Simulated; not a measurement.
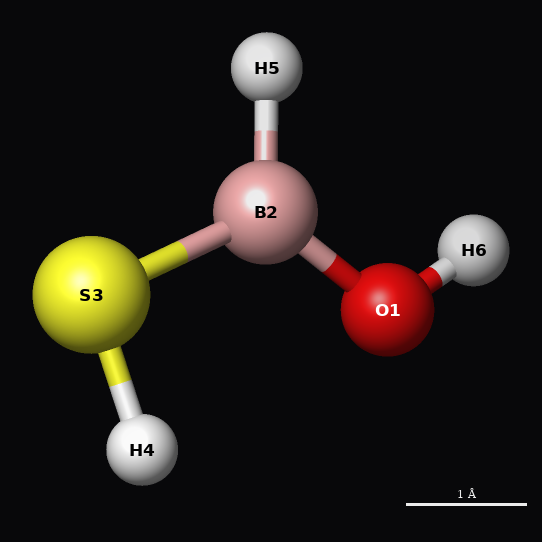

Atoms carry their numbers in the input. The computed structure is the end point of a PBE-D4/def2-SVP optimisation. No frequency run is at hand to confirm it as a minimum.

Give the bond lengths.

| bond | length (Å) |
| --- | --- |
| O1–B2 | 1.365 |
| O1–H6 | 0.973 |
| B2–S3 | 1.809 |
| B2–H5 | 1.218 |
| S3–H4 | 1.365 |

The calculation behind this (6 atoms in its input) needed 7 s (wall time) on 2 threads of Arm Neoverse V1. The host was shared, and the program was a development build.
